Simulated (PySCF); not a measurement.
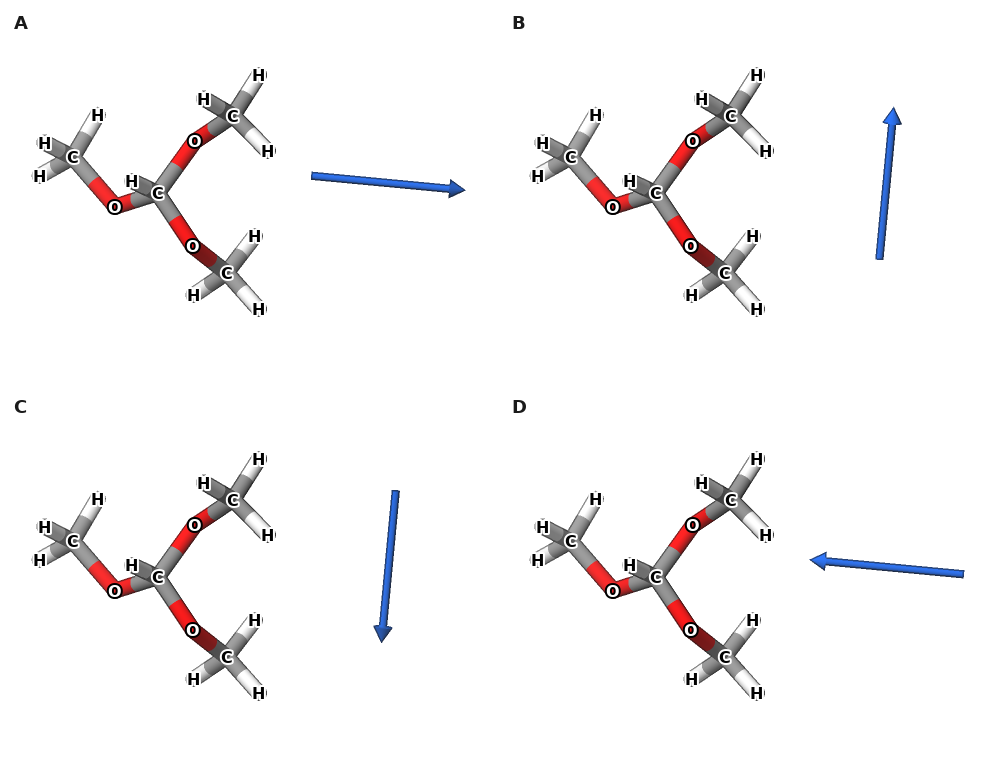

The same molecule four times, each with an arrow. The geometry was computed by an optimisation with PBE0-D3(BJ)/def2-SVP. No frequency run is at hand to confirm it as a minimum. Level of theory: B3LYP/def2-SVPD, gas phase (PySCF 2.14.0).

Which arrow points along the dipole moment, from the negative to the positive end?

B. The dipole moment is 1.29 D.

The TDDFT B3LYP/def2-SVPD run behind this (17 atoms in its input) took 3.1 min of wall time on one thread (processor not recorded).
